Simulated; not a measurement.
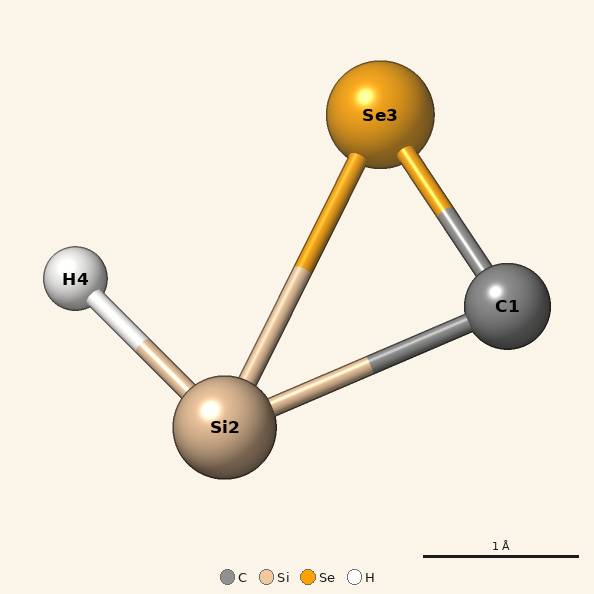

State: charge +1, singlet. Computed geometry: PBE0-D4/def2-TZVP optimisation. No frequency run is at hand to confirm it as a minimum.

Estimate the angles Si2–C1–Se3, C1–Si2–Se3, C1–Si2–H4, Se3–Si2–H4, C1–Se3–Si2.

```
     angle  degrees
Si2–C1–Se3     82.4
C1–Si2–Se3     44.3
 C1–Si2–H4    107.7
Se3–Si2–H4     63.3
C1–Se3–Si2     53.2
```

Run time: the PBE0-D4/def2-TZVP run behind this (4 atoms in its input) took 16 s (wall time) on 2 threads of Arm Neoverse V2. The host was shared, and the program was a development build.
